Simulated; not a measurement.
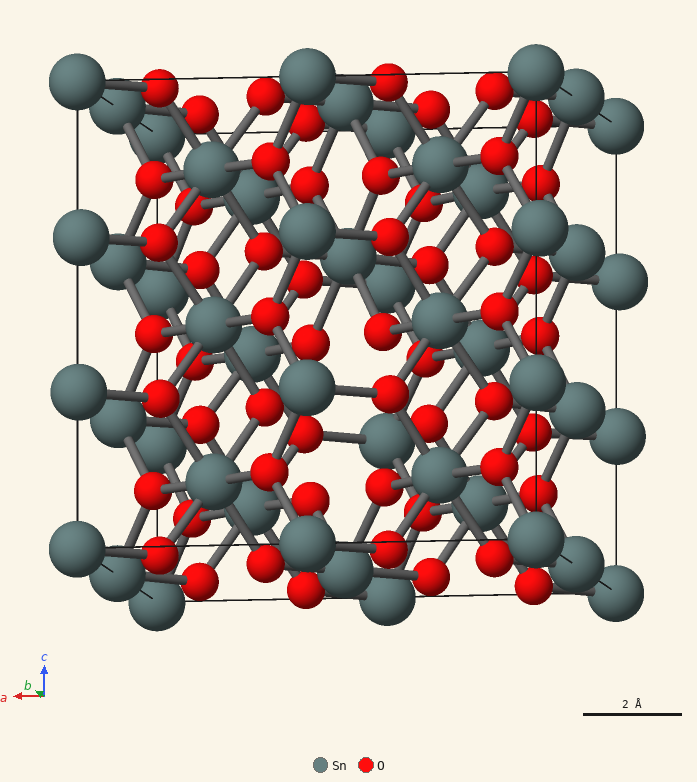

**Figure 1.** The starting structure (ball-and-stick view of the cell of the calculation, seen at an oblique angle). An atom can appear more than once, as a periodic image. Near neighbours in the periodic cell (some may lie outside the picture): Sn has 6 O at 1.99 to 2.15 Å; O has 3 Sn at 1.99 to 2.15 Å; O has 2 Sn at 2.00 to 2.14 Å.

## Sn₂₃O₄₈ (charge −4): geometry relaxation (part 1 of 2)

Sn₂₃O₄₈ (defect cell, 71 atoms in the cell, total charge −4), computed with DFT, PBEsol, PAW, plane waves.

### Input
```yaml
crystal:
  lattice:
    - [9.538092, 0.000000, 0.000000]
    - [0.000000, 9.538092, 0.000000]
    - [0.000000, 0.000000, 9.636303]
  atoms:
    - { symbol: Sn, position: [0.000053, 0.004162, 0.997319] }
    - { symbol: Sn, position: [0.996469, 0.004258, 0.333387] }
    - { symbol: Sn, position: [0.992313, 0.998612, 0.664724] }
    - { symbol: Sn, position: [0.000262, 0.499066, 0.003151] }
    - { symbol: Sn, position: [0.997413, 0.503193, 0.331808] }
    - { symbol: Sn, position: [0.998721, 0.499112, 0.670150] }
    - { symbol: Sn, position: [0.499005, 0.998182, 0.999495] }
    - { symbol: Sn, position: [0.499472, 0.000981, 0.333343] }
    - { symbol: Sn, position: [0.498706, 0.001739, 0.667569] }
    - { symbol: Sn, position: [0.503663, 0.500285, 0.000871] }
    - { symbol: Sn, position: [0.497066, 0.500207, 0.671917] }
    - { symbol: Sn, position: [0.254297, 0.245296, 0.166945] }
    - { symbol: Sn, position: [0.249705, 0.249917, 0.499206] }
    - { symbol: Sn, position: [0.251884, 0.246204, 0.836288] }
    - { symbol: Sn, position: [0.254462, 0.749130, 0.170119] }
    - { symbol: Sn, position: [0.253210, 0.751648, 0.500473] }
    - { symbol: Sn, position: [0.252333, 0.750436, 0.834577] }
    - { symbol: Sn, position: [0.750216, 0.246791, 0.168842] }
    - { symbol: Sn, position: [0.748926, 0.251199, 0.495779] }
    - { symbol: Sn, position: [0.750923, 0.249159, 0.833945] }
    - { symbol: Sn, position: [0.746515, 0.748305, 0.165814] }
    - { symbol: Sn, position: [0.746943, 0.748711, 0.501658] }
    - { symbol: Sn, position: [0.750410, 0.752734, 0.833537] }
    - { symbol: O, position: [0.153150, 0.151711, 0.999428] }
    - { symbol: O, position: [0.155261, 0.153170, 0.328026] }
    - { symbol: O, position: [0.153035, 0.152817, 0.664658] }
    - { symbol: O, position: [0.151069, 0.655093, 0.001353] }
    - { symbol: O, position: [0.153562, 0.648014, 0.338187] }
    - { symbol: O, position: [0.151805, 0.650085, 0.668380] }
    - { symbol: O, position: [0.649222, 0.153290, 0.000852] }
    - { symbol: O, position: [0.653386, 0.151221, 0.334559] }
    - { symbol: O, position: [0.654512, 0.151070, 0.665385] }
    - { symbol: O, position: [0.650664, 0.650825, 0.999713] }
    - { symbol: O, position: [0.652922, 0.649147, 0.334462] }
    - { symbol: O, position: [0.654979, 0.649334, 0.668596] }
    - { symbol: O, position: [0.343759, 0.344201, 0.000620] }
    - { symbol: O, position: [0.347190, 0.350517, 0.327857] }
    - { symbol: O, position: [0.345887, 0.349598, 0.667390] }
    - { symbol: O, position: [0.349266, 0.842856, 0.001886] }
    - { symbol: O, position: [0.344912, 0.850011, 0.333549] }
    - { symbol: O, position: [0.346296, 0.846180, 0.670622] }
    - { symbol: O, position: [0.847138, 0.347473, 0.999891] }
    - { symbol: O, position: [0.845413, 0.350077, 0.335627] }
    - { symbol: O, position: [0.845638, 0.347733, 0.666961] }
    - { symbol: O, position: [0.848065, 0.844890, 0.998950] }
    - { symbol: O, position: [0.845617, 0.847256, 0.334409] }
    - { symbol: O, position: [0.850365, 0.842434, 0.668954] }
    - { symbol: O, position: [0.098979, 0.403384, 0.166272] }
    - { symbol: O, position: [0.095486, 0.403696, 0.504504] }
    - { symbol: O, position: [0.093560, 0.406279, 0.829279] }
    - { symbol: O, position: [0.097323, 0.904838, 0.166530] }
    - { symbol: O, position: [0.096874, 0.903779, 0.499549] }
    - { symbol: O, position: [0.097428, 0.903283, 0.832319] }
    - { symbol: O, position: [0.595757, 0.403420, 0.161660] }
    - { symbol: O, position: [0.595550, 0.402428, 0.498384] }
    - { symbol: O, position: [0.597777, 0.402991, 0.836516] }
    - { symbol: O, position: [0.598047, 0.905782, 0.165235] }
    - { symbol: O, position: [0.596894, 0.903337, 0.499059] }
    - { symbol: O, position: [0.595678, 0.903528, 0.830727] }
    - { symbol: O, position: [0.404196, 0.098133, 0.167922] }
    - { symbol: O, position: [0.398570, 0.095550, 0.498009] }
    - { symbol: O, position: [0.402402, 0.094804, 0.830494] }
    - { symbol: O, position: [0.400915, 0.598481, 0.164280] }
    - { symbol: O, position: [0.403650, 0.600854, 0.496583] }
    - { symbol: O, position: [0.408698, 0.597742, 0.831524] }
    - { symbol: O, position: [0.907113, 0.097427, 0.165182] }
    - { symbol: O, position: [0.901245, 0.096513, 0.501043] }
    - { symbol: O, position: [0.903311, 0.094680, 0.833776] }
    - { symbol: O, position: [0.904717, 0.600562, 0.166478] }
    - { symbol: O, position: [0.903369, 0.595429, 0.502805] }
    - { symbol: O, position: [0.902071, 0.599606, 0.832204] }
  symmetry: { detect: false }
kpoints:
  mp_grid: { grid: [1, 1, 1], shift: [0.25, 0.25, 0.25] }
hamiltonian:
  xc: pbesol
total_charge: -4
scf:
  occupations: { method: fermi_dirac, width: 0.01 }
relax:
  f_tol: 0.03
  max_steps: 80
  escape_saddle: false
  adjacent_minimum: "off"
output:
  forces: true
  eigenvalues: true
  populations: true
  charged_corrections: { epsilon: 12 }
```

Run as:
```bash
dft run in.yaml --threads 4 --pin off --max-ram 61750MiB --runs-dir r --events-out ev --progress --plain --backend cuda --devices 0, --max-vram 37GiB
```

### Output
```
Pseudopotentials: kind: paw
Functional definition: PBEsol
  exchange = pbesol_x
  correlation = pbesol_c
Crystal: 71 atoms, lattice volume = 876.665 Å³
Basis set: ecut = 420 eV, 17113 PW (Γ), exchange–correlation on 128×128×144 points (8 copies of the dense FFT grid, shifted against one another)
Bands: 378, of which v1, the nominal top of the filled ones, is band 307 counted from 1 (306 counted from 0)
Symmetry: 1 space group operations
k-points: 1
Non-local potential: Sn, projectors of the file, l = 0: 2, l = 1: 2, l = 2: 2, l = 3: 2
Non-local potential: O, projectors of the file, l = 0: 2, l = 1: 2, l = 2: 1
PAW form: soft (Blöchl's): semilocal exchange-correlation on the pseudo side does not see the compensation charge
PAW frozen core: Sn, regenerated for the run's functional, and the local potential with it (the file was generated under x = pbe(κ = 0.804, μ = 0.2195149727645171), c = pbe(β = 0.06672455060314922))
PAW frozen core: O, regenerated for the run's functional, and the local potential with it (the file was generated under x = pbe(κ = 0.804, μ = 0.2195149727645171), c = pbe(β = 0.06672455060314922))
PAW one-centre angular grid: Sn, 590 points (default); XC on 64 Gauss nodes
PAW one-centre angular grid: O, 110 points (default); XC on 64 Gauss nodes
Initial density: superposition of atomic densities (neutral atoms scaled as one to the charged cell's electrons: chi_scale 0, normalization atom), corrected by the library's trained network
Initial wavefunctions: pseudopotential atomic-orbital guess
Functional: x = pbesol(κ = 0.804, μ = 0.12345679012345678), c = pbesol(β = 0.046)
SCF iter   1: F=—  HF=-163719.414462 eV  |F-HF|=—  |Δ(HF+E_count)|=         —  Δρ=3.11e-2  dr2=1.14e1  ethr=1.77e-3  ⟨swp⟩=5.0  Hψ=1384  notcnv=0  defer=45
preconditioner: auto → Resta (q_TF=auto, 2.571 Å⁻¹)  ε∞=3.7  [insulator: Δε(μ)=1.815 eV  Ē_g=18.995 eV  σ=0.010 eV  W_gap=1.00  n_scr=250 (ndim 8)  ℏωp=31.1 eV  f_vac=0.036  D(μ)=0.00/eV (n_scr^D=0)  ε∞_Penn≈3.7]
SCF iter   2: F=—  HF=-163716.791946 eV  |F-HF|=—  |Δ(HF+E_count)|=    2.62e0  Δρ=1.75e-2  dr2=1.90e0  ethr=1.77e-3  ⟨swp⟩=3.0  Hψ=668  notcnv=0  defer=67
SCF iter   3: F=—  HF=-163716.402197 eV  |F-HF|=—  |Δ(HF+E_count)|=   3.90e-1  Δρ=5.99e-3  dr2=7.48e-1  ethr=3.09e-4  ⟨swp⟩=2.0  Hψ=589  notcnv=0  defer=67
SCF iter   4: F=—  HF=-163716.249666 eV  |F-HF|=—  |Δ(HF+E_count)|=   1.53e-1  Δρ=3.16e-3  dr2=1.09e-1  ethr=1.22e-4  ⟨swp⟩=2.0  Hψ=462  notcnv=0  defer=67
SCF iter   5: F=—  HF=-163716.210551 eV  |F-HF|=—  |Δ(HF+E_count)|=   3.91e-2  Δρ=1.02e-3  dr2=1.11e-2  ethr=1.77e-5  ⟨swp⟩=2.0  Hψ=588  notcnv=0  defer=67
SCF iter   6: F=—  HF=-163716.213672 eV  |F-HF|=—  |Δ(HF+E_count)|=   3.12e-3  Δρ=7.18e-4  dr2=4.47e-3  ethr=1.81e-6  ⟨swp⟩=2.0  Hψ=465  notcnv=0  defer=67
SCF iter   7: F=—  HF=-163716.213349 eV  |F-HF|=—  |Δ(HF+E_count)|=   3.22e-4  Δρ=2.11e-4  dr2=3.64e-4  ethr=7.29e-7  ⟨swp⟩=2.0  Hψ=465  notcnv=0  defer=67
SCF iter   8: F=—  HF=-163716.213542 eV  |F-HF|=—  |Δ(HF+E_count)|=   1.93e-4  Δρ=1.40e-4  dr2=1.80e-4  ethr=5.93e-8  ⟨swp⟩=3.0  Hψ=462  notcnv=0  defer=67
SCF iter   9: F=-163716.213542 eV  HF=-163716.213542 eV  |F-HF|=5.64e-7  |Δ(HF+E_count)|=   2.47e-8  Δρ=4.60e-5  dr2=1.87e-5  ethr=3.66e-9  ⟨swp⟩=15.0  Hψ=2554  notcnv=0
SCF 1 converged in 9 iterations: F = -163716.213542 eV  dr2 = 1.87e-5
  greatest PAW one-centre occupation: 0.997 electrons in one spin orbital (limit 2), on the Sn atom at site 5 (counted from 0), in its partial waves of l = 2
relax step   1: F+E_penalty+E_count = -163716.21354187 eV  Δ(F+E_penalty+E_count) = +0.000e0 eV  max|allowed force component| = 5.264e0 eV/Å  Δτ_max = 0.0000 Å  (9 SCF iters, dr2 threshold 2.25e-5 eV, accepted)
Initial density: handed on by an earlier stage of this run
Initial wavefunctions: those handed on with the density
iter 1 solved again at ethr=2.23e-4 eV; its pass at ethr=3.10e-3 eV (dr2=1.37e0 eV) is discarded
SCF iter   1: F=—  HF=-163719.577515 eV  |F-HF|=—  |Δ(HF+E_count)|=         —  Δρ=1.78e-2  dr2=1.37e0  ethr=2.23e-4  ⟨swp⟩=1.0  Hψ=1218  notcnv=0  defer=67
preconditioner: auto → Resta (q_TF=auto, 2.571 Å⁻¹)  ε∞=3.6  [insulator: Δε(μ)=1.911 eV  Ē_g=19.277 eV  σ=0.010 eV  W_gap=1.00  n_scr=250 (ndim 8)  ℏωp=31.1 eV  f_vac=0.025  D(μ)=0.00/eV (n_scr^D=0)  ε∞_Penn≈3.6]
SCF iter   2: F=—  HF=-163719.279688 eV  |F-HF|=—  |Δ(HF+E_count)|=   2.98e-1  Δρ=8.01e-3  dr2=3.49e-1  ethr=2.23e-4  ⟨swp⟩=2.0  Hψ=532  notcnv=0  defer=67
SCF iter   3: F=—  HF=-163719.222751 eV  |F-HF|=—  |Δ(HF+E_count)|=   5.69e-2  Δρ=4.24e-3  dr2=7.44e-2  ethr=5.68e-5  ⟨swp⟩=2.0  Hψ=588  notcnv=0  defer=67
SCF iter   4: F=—  HF=-163719.214638 eV  |F-HF|=—  |Δ(HF+E_count)|=   8.11e-3  Δρ=1.88e-3  dr2=1.65e-2  ethr=1.21e-5  ⟨swp⟩=2.0  Hψ=464  notcnv=0  defer=67
SCF iter   5: F=—  HF=-163719.211296 eV  |F-HF|=—  |Δ(HF+E_count)|=   3.34e-3  Δρ=5.26e-4  dr2=2.20e-3  ethr=2.69e-6  ⟨swp⟩=2.0  Hψ=510  notcnv=0  defer=67
SCF iter   6: F=—  HF=-163719.210954 eV  |F-HF|=—  |Δ(HF+E_count)|=   3.42e-4  Δρ=1.36e-4  dr2=1.64e-4  ethr=3.59e-7  ⟨swp⟩=2.0  Hψ=460  notcnv=0  defer=67
SCF iter   7: F=-163719.210984 eV  HF=-163719.210991 eV  |F-HF|=7.45e-6  |Δ(HF+E_count)|=   3.72e-5  Δρ=6.97e-5  dr2=3.60e-5  ethr=1.63e-8  ⟨swp⟩=14.0  Hψ=2223  notcnv=0
SCF 2 converged in 7 iterations: F = -163719.210984 eV  dr2 = 3.60e-5
relax step   2: F+E_penalty+E_count = -163719.21098381 eV  Δ(F+E_penalty+E_count) = -2.997e0 eV  max|allowed force component| = 1.119e0 eV/Å  Δτ_max = 0.1523 Å  (7 SCF iters, dr2 threshold 1.00e-4 eV, accepted)
preconditioner: auto → Resta (q_TF=auto, 2.571 Å⁻¹)  ε∞=3.6  [insulator: Δε(μ)=1.978 eV  Ē_g=19.315 eV  σ=0.010 eV  W_gap=1.00  n_scr=250 (ndim 8)  ℏωp=31.1 eV  f_vac=0.028  D(μ)=0.00/eV (n_scr^D=0)  ε∞_Penn≈3.6]
SCF 3 converged in 7 iterations: F = -163719.380717 eV  dr2 = 9.35e-6
  greatest PAW one-centre occupation: 0.997 electrons in one spin orbital (limit 2), on the Sn atom at site 1 (counted from 0), in its partial waves of l = 2
relax step   3: F+E_penalty+E_count = -163719.38071657 eV  Δ(F+E_penalty+E_count) = -1.697e-1 eV  max|allowed force component| = 3.043e-1 eV/Å  Δτ_max = 0.1249 Å  (7 SCF iters, dr2 threshold 7.83e-5 eV, accepted)
SCF iter   1: F=—  HF=-163719.463739 eV  |F-HF|=—  |Δ(HF+E_count)|=         —  Δρ=6.26e-3  dr2=1.30e-1  ethr=1.91e-4  ⟨swp⟩=4.0  Hψ=719  notcnv=0  defer=67
preconditioner: auto → Resta (q_TF=auto, 2.571 Å⁻¹)  ε∞=3.6  [insulator: Δε(μ)=1.700 eV  Ē_g=19.292 eV  σ=0.010 eV  W_gap=1.00  n_scr=250 (ndim 8)  ℏωp=31.1 eV  f_vac=0.026  D(μ)=0.00/eV (n_scr^D=0)  ε∞_Penn≈3.6]
SCF iter   2: F=—  HF=-163719.441968 eV  |F-HF|=—  |Δ(HF+E_count)|=   2.18e-2  Δρ=3.02e-3  dr2=3.41e-2  ethr=2.11e-5  ⟨swp⟩=2.0  Hψ=589  notcnv=0  defer=67
SCF iter   3: F=—  HF=-163719.440521 eV  |F-HF|=—  |Δ(HF+E_count)|=   1.45e-3  Δρ=1.53e-3  dr2=7.42e-3  ethr=5.55e-6  ⟨swp⟩=2.0  Hψ=465  notcnv=0  defer=67
SCF iter   4: F=—  HF=-163719.441834 eV  |F-HF|=—  |Δ(HF+E_count)|=   1.31e-3  Δρ=4.35e-4  dr2=9.52e-4  ethr=1.21e-6  ⟨swp⟩=2.0  Hψ=463  notcnv=0  defer=67
SCF iter   5: F=—  HF=-163719.440897 eV  |F-HF|=—  |Δ(HF+E_count)|=   9.38e-4  Δρ=1.32e-4  dr2=1.60e-4  ethr=1.55e-7  ⟨swp⟩=2.0  Hψ=485  notcnv=0  defer=67
SCF iter   6: F=—  HF=-163719.440884 eV  |F-HF|=—  |Δ(HF+E_count)|=   1.25e-5  Δρ=4.54e-5  dr2=1.25e-5  ethr=2.60e-8  ⟨swp⟩=3.0  Hψ=461  notcnv=0  defer=67
SCF iter   7: F=-163719.440887 eV  HF=-163719.440887 eV  |F-HF|=3.78e-7  |Δ(HF+E_count)|=   2.99e-6  Δρ=1.96e-5  dr2=2.21e-6  ethr=9.43e-10  ⟨swp⟩=15.0  Hψ=1799  notcnv=0
SCF 4 converged in 7 iterations: F = -163719.440887 eV  dr2 = 2.21e-6
relax step   4: F+E_penalty+E_count = -163719.44088749 eV  Δ(F+E_penalty+E_count) = -6.017e-2 eV  max|allowed force component| = 1.077e-1 eV/Å  Δτ_max = 0.0848 Å  (7 SCF iters, dr2 threshold 5.79e-6 eV, accepted)
SCF iter   1: F=—  HF=-163719.446071 eV  |F-HF|=—  |Δ(HF+E_count)|=         —  Δρ=1.38e-3  dr2=4.53e-3  ethr=1.19e-5  ⟨swp⟩=3.0  Hψ=643  notcnv=0  defer=67
preconditioner: auto → Resta (q_TF=auto, 2.571 Å⁻¹)  ε∞=3.6  [insulator: Δε(μ)=1.799 eV  Ē_g=19.289 eV  σ=0.010 eV  W_gap=1.00  n_scr=250 (ndim 8)  ℏωp=31.1 eV  f_vac=0.026  D(μ)=0.00/eV (n_scr^D=0)  ε∞_Penn≈3.6]
SCF iter   2: F=—  HF=-163719.445401 eV  |F-HF|=—  |Δ(HF+E_count)|=   6.70e-4  Δρ=6.72e-4  dr2=1.19e-3  ethr=7.38e-7  ⟨swp⟩=2.0  Hψ=633  notcnv=0  defer=67
SCF iter   3: F=—  HF=-163719.447717 eV  |F-HF|=—  |Δ(HF+E_count)|=   2.32e-3  Δρ=2.44e-4  dr2=4.06e-4  ethr=1.94e-7  ⟨swp⟩=2.0  Hψ=509  notcnv=0  defer=67
SCF iter   4: F=—  HF=-163719.445258 eV  |F-HF|=—  |Δ(HF+E_count)|=   2.46e-3  Δρ=4.40e-5  dr2=2.10e-5  ethr=6.61e-8  ⟨swp⟩=2.0  Hψ=481  notcnv=0  defer=67
SCF iter   5: F=—  HF=-163719.448759 eV  |F-HF|=—  |Δ(HF+E_count)|=   3.50e-3  Δρ=2.55e-5  dr2=4.54e-6  ethr=3.42e-9  ⟨swp⟩=2.0  Hψ=509  notcnv=0  defer=67
SCF iter   6: F=—  HF=-163719.448759 eV  |F-HF|=—  |Δ(HF+E_count)|=   3.73e-7  Δρ=8.94e-6  dr2=5.09e-7  ethr=7.40e-10  ⟨swp⟩=2.0  Hψ=490  notcnv=0  defer=67
SCF iter   7: F=-163719.448759 eV  HF=-163719.448759 eV  |F-HF|=1.33e-8  |Δ(HF+E_count)|=   2.05e-7  Δρ=2.84e-6  dr2=6.75e-8  ethr=1.63e-11  ⟨swp⟩=12.0  Hψ=1839  notcnv=0
SCF 5 converged in 7 iterations: F = -163719.448759 eV  dr2 = 6.75e-8
relax step   5: F+E_penalty+E_count = -163719.44875932 eV  Δ(F+E_penalty+E_count) = -7.872e-3 eV  max|allowed force component| = 2.026e-2 eV/Å  Δτ_max = 0.0177 Å  (7 SCF iters, accepted)
```

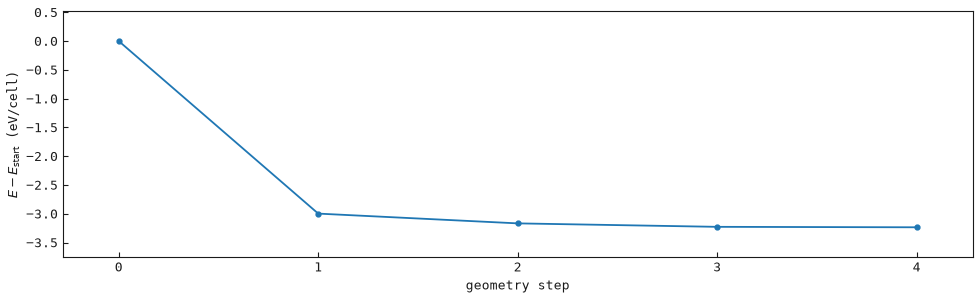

**Figure 2.** Progress of the relaxation, step by step (the first geometry is step 0 here and step 1 in the log).

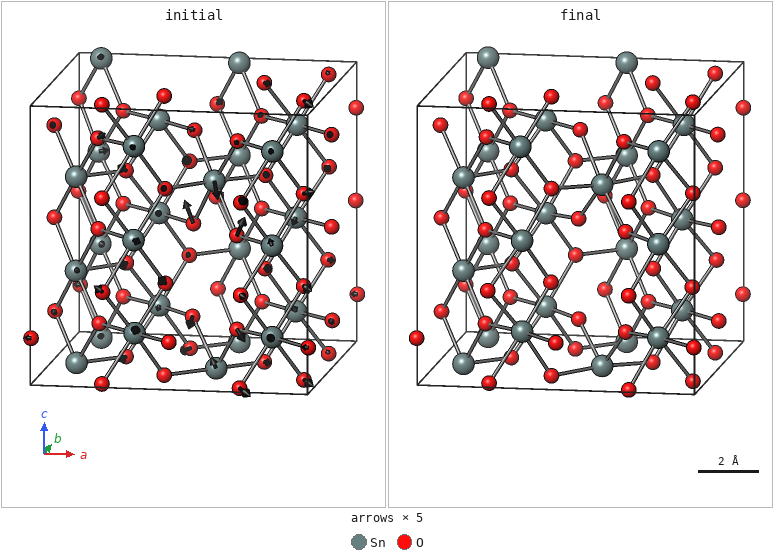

**Figure 3.** Before (left) and after (right) the relaxation, at one scale (ball-and-stick view of the cell of the calculation (origin shifted), seen slightly off an axis). The black arrows give the displacements, magnified 5 times. Over 4 geometry steps the energy falls by 3.235 eV per cell of the calculation. Largest force component: 5.3 eV/Å at the start, 0.02 eV/Å at the end. The largest move is that of O64, 0.18 Å. Largest moves by element: O 0.18 Å, Sn 0.14 Å. The lattice vectors keep their values. Among the contacts that change: Sn11–O64 2.138 → 1.969 Å, Sn11–O55 2.133 → 1.969 Å, Sn18–O54 2.099 → 1.940 Å, Sn13–O37 2.124 → 1.971 Å. Among the angles that change: O55–Sn11–O64 76.1° → 89.9°, Sn11–O64–Sn16 126.7° → 138.5°, O54–Sn10–O63 80.1° → 89.8°. (Atoms are counted from 1 in the order of the input.)

```
SCF converged after 7 iterations
Free energy (F): -163719.448759 eV
Harris-Foulkes:  -163719.448759 eV  (|F-HF|=1.33e-8)
Internal energy: -163719.448759 eV  (E = F + TS)
E sigma→0 (E₀):  -163719.448759 eV
Fermi energy:    9.886631 eV
--- Per-component energies (eV) ---
  E_band       = -1804.848305
  E_kinetic    = 12820.376125
  E_local      = -35745.592621  (includes V_loc(G=0)·N_el)
  E_nonlocal   = 1702.997397
  E_hartree    = 18197.448444
  E_xc         = -12187.361953
  E_vxc        = -6696.662119  (∫ρ·V_xc dr)
  E_paw        = -101080.047365  (= ΣΔE_a)
  E_vpaw       = -10280.976645  (= ΣTr[D̂ρ^β])
  E_aug_tail   = 0.118644  (compensation charges beyond the density's cutoff)
  E_ewald      = -47435.632565
  E_core_change = 8.245134  (= ΣΔE_core)
  E_smearing   = -0.000000  (= −TS)
  E_closure    = 0.000000  (closes the sum)
  E_deformation_potential = -67.942464  (in the stress; not in F)
  Σ components = -163719.448759   (vs F -163719.448759, Δ=0.00e0)
```

The PBEsol relaxation behind this (71 atoms in its input) needed 14 s on one NVIDIA H100 GPU, with 4 threads of AMD EPYC 7R13. The host was shared, so the time is rough. The program was a development build.
